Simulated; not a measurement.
# hcp Ti(0001) / fcc Al(111) interface: transmission and 2AR, part 3 of 3

Aim: the specific resistance of the hcp Ti(0001) / fcc Al(111) interface.

unnamed code; plane-wave DFT, PBE, PAW files; ballistic transport by layer matching (Landauer), zero bias; PAW set soft_1 (the session's first sound run).

So far, transmission per spin nearest the Fermi level: step 2 (transmission: PBE) 0.217; step 6 (LDA) 0.219; step 8 (r2SCAN, cutoff 500 eV) 0.210; step 10 (in plane spacing 2.95 Å, lattice of Ti, PBE) 0.223.

### 12. Transmission: PBE on the upper metal's lattice, in plane spacing 2.8623 Å, lattice of Al

And the upper metal's lattice, which puts it on the lower one. To save time only the energies from -0.06 to 0.06 eV are solved. The mesh is 50×50 and the cutoff, the files' own for this level, 420 eV.

This step: plane-wave DFT, PBE, PAW files; ballistic transport by layer matching (Landauer), zero bias; PAW set soft_1.

The cell differs from the one that the last finished run ended in (a 2.950 → 2.862 Å, b 2.950 → 2.862 Å, c 47.918 → 50.898 Å).

Contents of input.yaml:

```yaml
crystal:
  lattice:
    - [2.862347037, 0.0, 0.0]
    - [-1.4311735185, 2.4788652485, 0.0]
    - [0.0, 0.0, 50.8982139696]
  atoms:
    - { symbol: Ti, position: [0.0, 0.0, 0.0196470548] }
    - { symbol: Ti, position: [0.3333333333, 0.6666666667, 0.0685425898] }
    - { symbol: Ti, position: [0.0, 0.0, 0.1174381249] }
    - { symbol: Ti, position: [0.3333333333, 0.6666666667, 0.1663336599] }
    - { symbol: Ti, position: [0.0, 0.0, 0.2152291949] }
    - { symbol: Ti, position: [0.3333333333, 0.6666666667, 0.2641247299] }
    - { symbol: Ti, position: [0.0, 0.0, 0.313020265] }
    - { symbol: Ti, position: [0.3333333333, 0.6666666667, 0.3619158] }
    - { symbol: Ti, position: [0.0, 0.0, 0.410811335] }
    - { symbol: Ti, position: [0.3333333333, 0.6666666667, 0.4597068701] }
    - { symbol: Ti, position: [0.0, 0.0, 0.5086024051] }
    - { symbol: Ti, position: [0.3333333333, 0.6666666667, 0.5574979401] }
    - { symbol: Al, position: [0.6666666667, 0.3333333333, 0.6049042398] }
    - { symbol: Al, position: [0.0, 0.0, 0.6508213042] }
    - { symbol: Al, position: [0.3333333333, 0.6666666667, 0.6967383686] }
    - { symbol: Al, position: [0.6666666667, 0.3333333333, 0.7426554331] }
    - { symbol: Al, position: [0.0, 0.0, 0.7885724975] }
    - { symbol: Al, position: [0.3333333333, 0.6666666667, 0.8344895619] }
    - { symbol: Al, position: [0.6666666667, 0.3333333333, 0.8804066263] }
    - { symbol: Al, position: [0.0, 0.0, 0.9263236907] }
    - { symbol: Al, position: [0.3333333333, 0.6666666667, 0.9722407551] }
kpoints:
  mp_grid: { grid: [15, 15, 1] }
hamiltonian:
  xc: pbe
  pseudopotentials: { kind: paw, paw: { folder: soft_1 } }
scf:
  occupations: { method: fermi_dirac, width: 0.1 }
output:
  transmission:
    leads: [[5, 7], [15, 16]]
    kmesh: [50, 50]
    e_range: [-0.06, 0.06]
    de: 0.04
  write_potential: true
  write_density: true
  volumetric_format: npy
```

Started as:

```sh
> dft run input.yaml --threads 4 --pin off --max-ram 15360MiB --backend cpu --events-out ev --progress --plain --runs-dir out
```

Numbers of over 12 decimals in the logs are rounded to 6 here.

What it wrote:

```text
[...]
Crystal: 21 atoms, lattice volume = 361.142 Å³
Basis set: ecut = 420 eV, 7083 PW (Γ)
Bands: 107, of which v1, the nominal top of the filled ones, is band 86 counted from 1 (85 counted from 0)
Symmetry: 6 space group operations
[...]
k-points: 27 of 225 (time reversal used)
[...]
SCF iter   1: F=—  HF=-34839.449562 eV  |F-HF|=—  |Δ(HF+E_count)|=         —  Δρ=3.93e-2  dr2=1.01e3  ethr=3.10e-3  ⟨swp⟩=7.6  Hψ=10950  notcnv=0
[...]
SCF iter  10: F=-34833.828107 eV  HF=-34833.828107 eV  |F-HF|=1.91e-8  |Δ(HF+E_count)|=   9.76e-9  Δρ=9.02e-7  dr2=1.92e-8  ethr=5.85e-11  ⟨swp⟩=10.4  Hψ=9887  notcnv=0
SCF 1 converged in 10 iterations: F = -34833.828107 eV  dr2 = 1.92e-8
[...]
transmission: 918 of 9126 steps passed
transmission: 1830 of 9126 steps passed
[...]
transmission: 9126 of 9126 steps passed
SCF converged after 10 iterations
Free energy (F): -34833.828107 eV
[...]
Internal energy: -34833.179756 eV  (E = F + TS)
E sigma→0 (E₀):  -34833.503931 eV
Entropy (-TS):   -0.648351 eV (-30.874 meV/atom)
Fermi energy:    10.865510 eV
[...]
--- Band table (eV; the first three rows and the last of 27) ---
  k-point 0: bands = [... 82 lower, 11.2137, 11.2768, 11.7511, 11.7511, 11.7514, 11.7514, 11.7746, 11.7746, ... 17 higher]
  k-point 1: bands = [... 82 lower, 11.2152, 11.3284, 11.6517, 11.6538, 11.6918, 11.6939, 11.7357, 11.7392, ... 17 higher]
  k-point 2: bands = [... 82 lower, 11.1157, 11.3578, 11.3900, 11.4138, 11.4898, 11.5476, 11.5729, 11.5906, ... 17 higher]
  k-point 26: bands = [... 82 lower, 9.8793, 9.8837, 9.8898, 9.9202, 9.9204, 9.9463, 9.9463, 10.3113, ... 17 higher]
--- Transmission ---
  basis      : 61 plane waves across, 39 finite elements along
  points     : 234, standing for a mesh of 50 x 50
[...]
channels       : 5.408000e-1 a spin
[...]
slowest decay  : 0.0143 /Å at (0.2400, 0.0000)
[...]
channels       : 1.351600e0 a spin
[...]
slowest decay  : 0.0199 /Å at (0.3400, 0.3000)
  junction   : crystal 0 to crystal 1, 15.39 to 38.27 Å
    transmission   : 2.077613e-1 a spin
[...]
```

It took 80 s on 4 threads of Arm Neoverse V1, shared host; peak memory 1.5 GiB; 5.2 min of CPU time.

Numbers from this step:

```
free energy                        : -34833.8281 eV
energy at zero smearing            : -34833.5039 eV
Fermi energy                       : 10.87 eV
cell area                          : 7.095 Å²
step of the lead's potential       : 5.9 meV
step of the upper lead's potential : 3.3 meV
```

Per spin. Transmission, zone mean against energy, zero at the Fermi level:

| energy (eV) | transmission, zone mean |
| --- | --- |
| -0.0600 | 0.208 |
| -0.0200 | 0.208 |
| 0.0200 | 0.221 |
| 0.0600 | 0.242 |

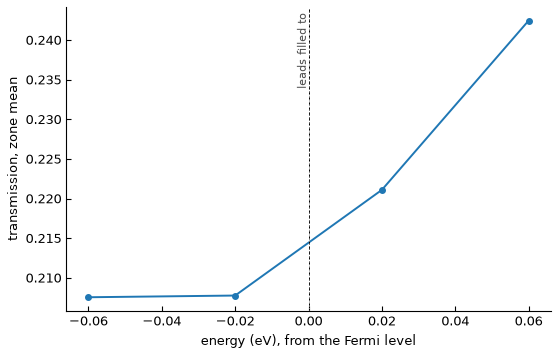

Transmission, zone mean, plotted against energy.

Over the solved energies the transmission per spin lies between 0.208 and 0.242, out of 0.560 channels of the lead on average (up to 0.620).

### 13. Resistance: PBE on the upper metal's lattice

This step: plane-wave DFT, PBE, PAW files; ballistic transport by layer matching (Landauer), zero bias; specific resistance of one interface, 1/T less the mean of the leads' 1/N; PAW set soft_1.

This step gave:

```
area resistance                                           : 3.013 fΩ m²
T over the leads' mean channel count                      : 0.2293
twice the interface resistance (2AR, or 2AR* for magnets) : 6.027 fΩ m²
```

Twice the interface resistance is 6.03 fΩ m² here, against 6.03 in the first run; 22.9 % of the two leads' mean channel count pass, 23.8 % before.

### 14. What came out

```yaml
2ar_pbe: 6.03 fΩ m²
2ar_lda: 6.04 fΩ m²
2ar_r2scan: 6.22 fΩ m²
2ar_pbe_on_the_lower_metal_s_lattice: 6.10 fΩ m²
2ar_pbe_on_the_upper_metal_s_lattice: 6.03 fΩ m²
```

One interface gives 2AR = 6.03 fΩ m² (PBE). The functionals span 6.03 to 6.22 fΩ m². A mesh a third as fine gives 6.89 against 6.03 fΩ m². With a misfit of 3 %, the choice of the common lattice gives 6.10 on the lower metal's and 6.03 fΩ m² on the upper one's. The formula assumes diffuse scattering between interfaces; layers sit on ideal sites at each metal's own atomic volume. Among the rungs at advised settings, the program's error estimate for the conductance, leads' steps apart, is near 9 %.

[Logs are printed without paths, hosts, clocks, repeated set-up lines and the standing remarks that a program may print on its own settings, such as how far it seeks lower states.]

[Hosts, paths, dates, database ids (printed as entryN), source tags and the programs' standing remarks are cut or masked in the printed files.]
